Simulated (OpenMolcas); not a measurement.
# A workflow on C3H4F2 (SMILES C/C(F)=C/F)

Aim: the energy (HF/ANO-R0), then a single-point energy (CASSCF(2,2)/ANO-R1), then an energy scan (CASPT2(2,2)/ANO-R1), then an energy scan (SC-NEVPT2(2,2)/ANO-R1), then the energy along one coordinate (MC-PDFT[tPBE](2,2)/ANO-R1) of C3H4F2. 

Program for the calculation: OpenMolcas 26.06.

**1. The system as given**

The species is C3H4F2 (9 atoms), meant as a singlet with charge 0. As SMILES, `C/C(F)=C/F`. The shape is that of a PBE0-D4/def2-TZVP optimisation.

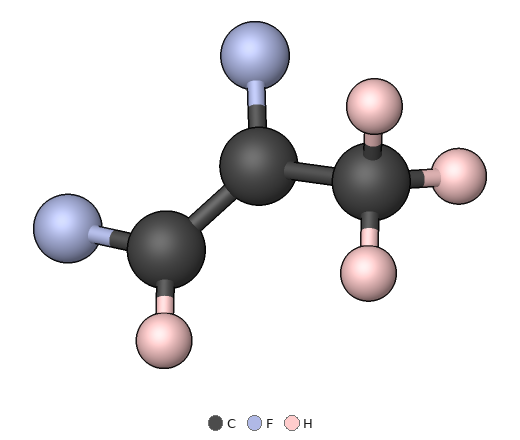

Viewed from a chosen angle; carbon dark grey, fluorine light blue, hydrogen pink.

**2. A single-point energy at HF/ANO-R0 (sfX2C) (run 1)**

Input file coord.xyz:

```xyz
9

C      0.766000    -0.538500     0.678800
C      0.118800     0.302000    -0.350000
F      0.973700     0.962100    -1.142100
C     -1.184900     0.440400    -0.533100
F     -1.690600     1.221500    -1.488200
H      1.405700    -1.291600     0.210700
H      1.392600     0.072900     1.333800
H      0.016700    -1.045800     1.286400
H     -1.924000    -0.065400     0.072700
```

Input file step1.input:

```
&GATEWAY
 Coord=coord.xyz
 Basis=ANO-R0
 Group=NoSym

&SEWARD

&SCF
 PrOrbitals=0

&LOCALISATION
 Occupied
 Freeze
 Pipek-Mezey

&LOCALISATION
 FileOrb=$Project.LocOrb
 Virtual
 Pipek-Mezey
```

Command:

```console
$ export MOLCAS_MEM=1860
$ pymolcas step1.input > step1.log
```

The program printed, shortened:

```text
--- Start Module: gateway ---
[...]
--- Stop Module: gateway /rc=_RC_ALL_IS_WELL_ ---
[...]
      Basis functions           29
[...]
       Convergence after  11 Iterations
[...]
::    Total SCF energy                               -314.3920847915
[...]
      Total spin, S                                     0.0000000000
[...]
      Total electronic charge=   40.000000
      Total            charge=   -0.000000
[...]
      Dipole Moment (debye):
      Origin of the operator (angstrom)=   -0.2092    0.5329   -0.6343
                   X=  3.1750E-02               Y= -8.6357E-01               Z=  1.0494E+00           Total=  1.3594E+00
      Quadrupole Moment (debye*angstrom):
[...]
--- Start Module: localisation ---
[...]
--- Stop Module: localisation /rc=_RC_ALL_IS_WELL_ ---
--- Start Module: localisation ---
[...]
--- Stop Module: localisation /rc=_RC_ALL_IS_WELL_ ---
[...]
```

It took 3.6 s on 1 thread of Arm Neoverse V1, shared host; peak memory 0.38 GiB.

**3. A single-point energy at CASSCF(2,2)/ANO-R1 (sfX2C, RICD fitting) (run 2)**

coord.xyz is that of step 2.

Input file step2.input:

```
>>> EXPORT MOLCAS_PRINT=2
&GATEWAY
Coord
coord.xyz
Basis
ANO-R0
Group
NoSym
&SEWARD
&RASSCF
FileOrb
$CurrDir/step1.LocOrb
Alter
2
1 11 20
1 21 27
Spin
1
Nactel
2 0 0
Inactive
19
Ras2
2
OrbListing
Nothing
>>> COPY $Project.RunFile RUNFIL1
>>> COPY $Project.RasOrb INPORB
&GATEWAY
Coord
coord.xyz
Basis
ANO-R1
Group
NoSym
RICD
&SEWARD
>>> COPY $Project.RunFile RUNFIL2
&EXPBAS
&RASSCF
FileOrb
$Project.ExpOrb
Spin
1
Nactel
2 0 0
Inactive
19
Ras2
2
OrbListing
Nothing
```

Command:

```console
$ export MOLCAS_MEM=1860
$ pymolcas step2.input > step2.log
```

The program printed, shortened:

```text
--- Start Module: gateway ---
[...]
      Basis functions           29
[...]
      Number of active orbitals                  2
[...]
      Spin quantum number                      0.0
[...]
      Active orbitals                            2
[...]
      Number of CSFs                             3
[...]
      Number of root(s) required                 1
[...]
      Convergence after  9 iterations
[...]
      printout of CI-coefficients larger than  0.05 for root  1
      energy=    -314.404251
      conf/sym  11     Coeff  Weight
             1  20   0.99651 0.99303
             3  02  -0.08347 0.00697
      Natural orbitals and occupation numbers for root  1
      sym 1:   1.986065   0.013935
      ************************************************************************************************************************
      *                                                    Final results                                                     *
[...]
::    RASSCF root number  1 Total energy:   -314.40425138
[...]
      Basis functions           90
[...]
      Convergence after 13 iterations
[...]
::    RASSCF root number  1 Total energy:   -315.11465825
[...]
      Total electronic charge=   40.000000
      Total            charge=   -0.000000
[...]
```

Wall time 11 s (1 thread of Arm Neoverse V1, shared host); peak memory 0.38 GiB.

**4. An energy scan at CASPT2(2,2)/ANO-R1 (sfX2C, RICD fitting, ipea shift 0.25 Eh, pt2 variant SS) (run 3)**

Input file step3.inp:

```
>>> COPY $CurrDir/step2.RasOrb $Project.RasOrb
>>> ForEach K in (1, 2, 3, 4, 5, 6, 7, 8, 9)

&gateway
 coord = $CurrDir/point$K.xyz
 basis = ANO-R1
 group = NoSym
 ricd

&seward

&rasscf
 fileorb = $Project.RasOrb
 spin = 1
 nactel = 2 0 0
 inactive = 19
 ras2 = 2
 orblisting = Nothing

&caspt2
 imaginary = 0.2
 frozen = 5
>>> EndDo
```

Command:

```console
$ export MOLCAS_MEM=1860
$ pymolcas step3.inp > step3.log
```

The program printed:

```text
--- Start Module: gateway ---

                                              &GATEWAY

                       available to each process: 1.9 GB of memory, 1 thread

++    Symmetry information:
      ---------------------

                    Character Table for C1

                             E
                    a        1  x, y, xy, Rz, z, xz, Ry, yz, Rx, I
--

++    Basis set information:
      ----------------------

      Basis set label: C.ANO-R...3S2P1D.

      Electronic valence basis set:
      ------------------
      Associated Effective Charge   6.000000 au
      Associated Actual Charge      6.000000 au
      Nuclear Model: Finite nucleus - Gaussian distribution
        Gaussian exponent, Xi/bohr**(-2):  6.80775E+08

      Shell  nPrim  nBasis  Cartesian Spherical Contaminant
         s      12       3        X
         p       7       2        X
         d       3       1                 X

      Basis set label: F.ANO-R...3S2P1D.

      Electronic valence basis set:
      ------------------
      Associated Effective Charge   9.000000 au
      Associated Actual Charge      9.000000 au
      Nuclear Model: Finite nucleus - Gaussian distribution
        Gaussian exponent, Xi/bohr**(-2):  5.35469E+08

      Shell  nPrim  nBasis  Cartesian Spherical Contaminant
         s      13       3        X
         p       8       2        X
         d       4       1                 X

      Basis set label: C.ANO-R...3S2P1D.

      Electronic valence basis set:
      ------------------
      Associated Effective Charge   6.000000 au
      Associated Actual Charge      6.000000 au
      Nuclear Model: Finite nucleus - Gaussian distribution
        Gaussian exponent, Xi/bohr**(-2):  6.80775E+08

      Shell  nPrim  nBasis  Cartesian Spherical Contaminant
         s      12       3        X
         p       7       2        X
         d       3       1                 X

      Basis set label: F.ANO-R...3S2P1D.

      Electronic valence basis set:
      ------------------
      Associated Effective Charge   9.000000 au
      Associated Actual Charge      9.000000 au
      Nuclear Model: Finite nucleus - Gaussian distribution
        Gaussian exponent, Xi/bohr**(-2):  5.35469E+08

      Shell  nPrim  nBasis  Cartesian Spherical Contaminant
         s      13       3        X
         p       8       2        X
         d       4       1                 X

      Basis set label: H.ANO-R...2S1P.

      Electronic valence basis set:
      ------------------
      Associated Effective Charge   1.000000 au
      Associated Actual Charge      1.000000 au
      Nuclear Model: Finite nucleus - Gaussian distribution
        Gaussian exponent, Xi/bohr**(-2):  2.12482E+09

      Shell  nPrim  nBasis  Cartesian Spherical Contaminant
         s       7       2        X
         p       4       1        X
--

++    Molecular structure info:
      -------------------------

                    ************************************************
                    **** Cartesian Coordinates / bohr, angstrom ****
                    ************************************************

     Center  Label                x              y              z                     x              y              z
        1      C1               1.325250      -0.858816       1.088367              0.701292      -0.454466       0.575939
        2      C2               0.224499       0.570697      -0.661404              0.118800       0.302000      -0.350000
        3      F3               1.840026       1.818106      -2.158256              0.973700       0.962100      -1.142100
[... 5 lines of this table left out ...]
        9      H9              -3.635833      -0.123588       0.137383             -1.924000      -0.065400       0.072700

                    ***************************************
                    *    InterNuclear Distances / bohr    *
                    ***************************************

               1 C1            2 C2            3 F3            4 C4            5 F5            6 H6
    1 C1       0.000000
    2 C2       2.513336        0.000000
    3 F3       4.239277        2.531111        0.000000
    4 C4       4.467303        2.501525        4.351546        0.000000
[... 4 lines of this table left out ...]
    9 H9       5.104633        4.002782        6.247013        2.043262        3.848271        6.536909

               7 H7            8 H8            9 H9
    7 H7       0.000000
    8 H8       3.352247        0.000000
    9 H9       6.536855        4.454619        0.000000

                    *******************************************
                    *    InterNuclear Distances / angstrom    *
                    *******************************************

               1 C1            2 C2            3 F3            4 C4            5 F5            6 H6
    1 C1       0.000000
    2 C2       1.330000        0.000000
    3 F3       2.243329        1.339406        0.000000
    4 C4       2.363995        1.323750        2.302739        0.000000
[... 4 lines of this table left out ...]
    9 H9       2.701255        2.118181        3.305777        1.081247        2.036417        3.459184

               7 H7            8 H8            9 H9
    7 H7       0.000000
    8 H8       1.773933        0.000000
    9 H9       3.459155        2.357283        0.000000

[... 164 lines left out ...]
      Convergence after 11 iterations
[... 12 lines left out ...]
      conf/sym  11     Coeff  Weight
[... 14 lines left out ...]
      RASSCF energy for state  1                   -315.09116168
[... 42 lines left out ...]
      Dipole Moment (debye):
[... 105 lines left out ...]
      Imaginary shift                            0.20
[... 50 lines left out ...]
      Total energy:            -315.8732323988
[... 323 lines left out ...]
                                         RASSCF iterations: Energy and convergence statistics
[... 21 lines left out ...]
      energy=    -315.114667
[... 11 lines left out ...]
++    Final optimization conditions:
[... 17 lines left out ...]
      Von Neumann Entropy (Root   1) =  0.06014
[... 93 lines left out ...]
 ###    WARNING: User changed nr of frozen orbitals.                         ###
[... 88 lines left out ...]
      Reference energy:        -315.1146668362
[... 250 lines left out ...]
      Nuclear repulsion energy =  170.30723461
[... 89 lines left out ...]
      printout of CI-coefficients larger than  0.05 for root  1
[... 9 lines left out ...]
      *                                                    Final results                                                     *
[... 19 lines left out ...]
::    RASSCF root number  1 Total energy:   -315.10859727
[... 83 lines left out ...]
      Spin density orbitals for root   1 are written to the SPDORB.1 file
[... 98 lines left out ...]
  FINAL CASPT2 RESULT:
[... 28 lines left out ...]
::    CASPT2 Root  1     Total energy:   -315.88453508
[... 310 lines left out ...]
      Note: transformation to natural orbitals
[... 8 lines left out ...]
      Natural orbitals and occupation numbers for root  1
[... 20 lines left out ...]
      Final state energy(ies):
[... 85 lines left out ...]
      Natural orbitals for root   1 are written to the RASORB.1 file
[... 72 lines left out ...]
 Compute H0 matrices for state    1
[... 34 lines left out ...]
      Reference weight:           0.82288
[... 324 lines left out ...]
      Convergence after 10 iterations
[... 12 lines left out ...]
      conf/sym  11     Coeff  Weight
[... 14 lines left out ...]
      RASSCF energy for state  1                   -315.03048750
[... 42 lines left out ...]
      Dipole Moment (debye):
[... 107 lines left out ...]
      Imaginary shift                            0.20
[... 49 lines left out ...]
      Total energy:            -315.8007305072
[... 318 lines left out ...]
                                         RASSCF iterations: Energy and convergence statistics
[... 21 lines left out ...]
      energy=    -314.984462
[... 11 lines left out ...]
++    Final optimization conditions:
[... 17 lines left out ...]
      Von Neumann Entropy (Root   1) =  0.52611
[... 92 lines left out ...]
 ###    WARNING: User changed nr of frozen orbitals.                         ###
[... 86 lines left out ...]
      Reference energy:        -314.9844615751
[... 251 lines left out ...]
      Nuclear repulsion energy =  152.17936877
[... 89 lines left out ...]
      printout of CI-coefficients larger than  0.05 for root  1
[... 9 lines left out ...]
      *                                                    Final results                                                     *
[... 19 lines left out ...]
::    RASSCF root number  1 Total energy:   -314.95477020
[... 81 lines left out ...]
      Spin density orbitals for root   1 are written to the SPDORB.1 file
[... 96 lines left out ...]
  FINAL CASPT2 RESULT:
[... 30 lines left out ...]
::    CASPT2 Root  1     Total energy:   -315.71891000
[... 310 lines left out ...]
      Note: transformation to natural orbitals
[... 8 lines left out ...]
      Natural orbitals and occupation numbers for root  1
[... 20 lines left out ...]
      Final state energy(ies):
[... 83 lines left out ...]
      Natural orbitals for root   1 are written to the RASORB.1 file
[... 72 lines left out ...]
 Compute H0 matrices for state    1
[... 32 lines left out ...]
      Reference weight:           0.82176
[... 328 lines left out ...]
      Convergence after  7 iterations
[... 12 lines left out ...]
      conf/sym  11     Coeff  Weight
[... 14 lines left out ...]
      RASSCF energy for state  1                   -314.93925404
[... 42 lines left out ...]
      Dipole Moment (debye):
[... 26 lines left out ...]
      Total       -0.7342   0.2219  -0.2122  -0.0553  -0.2373   0.2448   0.2448   0.2455   0.2819
--

      Natural Bond Order analysis for root number:  1

++    Natural Bond Order analysis
      ---------------------------
      Based on LoProp computed density
      -------------------------------------------------------------------------------------
      Atom A       Atom B       Bond Order | Atom A       Atom B       Bond Order
        C2           C4             0.800  |   C4           H9             0.801
      -------------------------------------------------------------------------------------
      NBO located      3.203 electrons involved in    2 bonds.
      NBO located      0.997 non-bonded electrons on atom C1
      NBO located      0.998 non-bonded electrons on atom C2
      NBO located      1.000 non-bonded electrons on atom F3
      NBO located      0.990 non-bonded electrons on atom C4
      NBO located      1.000 non-bonded electrons on atom F5
      The remaining   14.594 electrons are to be considered as diffuse
--

--

      Average orbitals are written to the RASORB file
      Natural orbitals for root   1 are written to the RASORB.1 file
      Spin density orbitals for root   1 are written to the SPDORB.1 file

--- Stop Module: rasscf /rc=_RC_ALL_IS_WELL_ ---
--- Module rasscf spent 2 seconds ---

--- Start Module: caspt2 ---

                                              &CASPT2

                       available to each process: 1.9 GB of memory, 1 thread

 ###############################################################################
 ###    WARNING: User changed nr of frozen orbitals.                         ###
 ###############################################################################

++    Wave function specifications:
      -----------------------------

      Number of closed shell electrons          28
      Number of electrons in active shells       2
      Max number of holes in RAS1 space          0
      Max number of electrons in RAS3 space      0
      Number of inactive orbitals               14
      Number of active orbitals                  2
      Number of secondary orbitals              69
      Spin quantum number                      0.0
      State symmetry                             1
      Number of CSFs                             3
      Number of CASSCF root(s) available         1
      CASPT2 state passed to geometry opt.       1
      A file JOBMIX will be created
      This is a CASSCF or RASSCF reference function
--

++    Orbital specifications:
      -----------------------

      Symmetry species                           1
                                                 a
      Frozen orbitals                            5
      Inactive orbitals                         14
      Active orbitals                            2
      Secondary orbitals                        69
      Deleted orbitals                           0
      Number of basis functions                 90
--

++    CASPT2 specifications:
      ----------------------

      Type of calculation                        SS-CASPT2
      Fock operator                              state-specific
      IPEA shift                                 0.25
      Real shift                                 0.00
      Imaginary shift                            0.20
      The input orbitals will be transformed to quasi-canonical
--

--------------------------------------------------------------------------------
 Estimated memory requirements:
  POLY3 :                   250070
  RHS:                      786050
  SIGMA :                   757150
  PRPCTL:                        0
 Available workspace:    232484308

++ CASPT2 computation for group   1

********************************************************************************
 Multi-State initialization phase begins for group   1
--------------------------------------------------------------------------------
********************************************************************************
 Compute H0 matrices for state    1
--------------------------------------------------------------------------------
--------------------------------------------------------------------------------
 H0 matrices have been computed.

********************************************************************************
  CASPT2 EQUATION SOLUTION
--------------------------------------------------------------------------------

  Total nr of CASPT2 parameters:
   Before reduction:      645806
   After  reduction:      633967

 Variance of |WF0>:       3.3395310051

 The contributions to the second order correlation energy in atomic units.
-----------------------------------------------------------------------------------------------------------------------------
  IT.      VJTU        VJTI        ATVX        AIVX        VJAI        BVAT        BJAT        BJAI        TOTAL       RNORM
-----------------------------------------------------------------------------------------------------------------------------
   1     0.000000   -0.000012   -0.000000   -0.010035   -0.025440   -0.000033   -0.062692   -0.657468   -0.755680    0.001703
   2     0.000000   -0.000012   -0.000000   -0.010111   -0.025455   -0.000033   -0.062747   -0.657491   -0.755849    0.000184
   3     0.000000   -0.000012   -0.000000   -0.010113   -0.025453   -0.000033   -0.062746   -0.657488   -0.755846    0.000019
   4     0.000000   -0.000012   -0.000000   -0.010113   -0.025453   -0.000033   -0.062746   -0.657488   -0.755844    0.000002
-----------------------------------------------------------------------------------------------------------------------------

  FINAL CASPT2 RESULT:

      Reference energy:        -314.9392540357
      E2 (Non-variational):      -0.7558439764
      Shift correction:          -0.0031526175
      E2 (Variational):          -0.7589965939
      Total energy:            -315.6982506295
      Residual norm:              0.0000001628
      Reference weight:           0.82246

      Contributions to the CASPT2 correlation energy
      Active & Virtual Only:         -0.0000331091
      One Inactive Excited:          -0.0728580862
      Two Inactive Excited:          -0.6829527811

++ Denominators, etc.
--------------------------------------------------------------------------------------------------------------
 Report on small energy denominators, large coefficients, and large energy contributions.
CASE  SYMM ACTIVE-MIX  NON-ACTIVE INDICES          DENOMINATOR     RHS VALUE       COEFFICIENT     CONTRIBUTION
VJTU     1  Mu1.0001  In1.019                       0.26521569      0.00000006     -0.00000120     -0.00000000
AIVX     1  Mu1.0003  In1.019 Se1.024               0.72147183     -0.02377406      0.03080691     -0.00073241
AIVX     1  Mu1.0003  In1.009 Se1.036               1.73957887      0.05348969     -0.03031630     -0.00162161
[... 4 lines of this table left out ...]
BJAIP    1  Se1.024 In1.019 Se1.039 In1.019         1.74381289      0.06404548     -0.03625043     -0.00232168
--

   (Skipping property calculation,
    use PROP keyword to activate)
--

  Total CASPT2 energies:
::    CASPT2 Root  1     Total energy:   -315.69825063

  A NEW JOBIPH FILE NAMED 'JOBMIX' IS PREPARED.
********************************************************************************
--- Stop Module: caspt2 /rc=_RC_ALL_IS_WELL_ ---
--- Module caspt2 spent 1 second ---

>>> END FOREACH

.##################.
.# Happy landing! #.
.##################.

    Timing: Wall=68.51 User=60.99 System=7.36
```

Run time: 69 s. Hardware: 1 thread of Arm Neoverse V1, shared host; peak memory 0.088 GiB.

The scan, from its lowest point:

```csv
C2–C1 (Å),energy (kJ/mol)
1.330,52.4
1.478,0.0
1.626,22.8
1.847,110.6
2.143,242.8
2.512,370.9
2.955,457.6
3.547,499.7
4.433,511.9
```

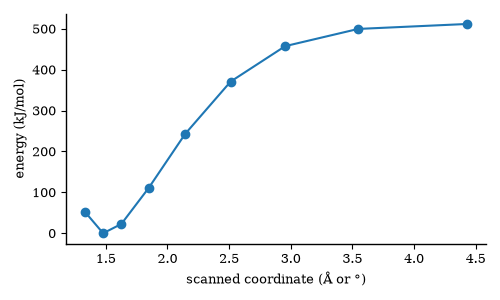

Energy along the scan.

[end of part 1 of 3]
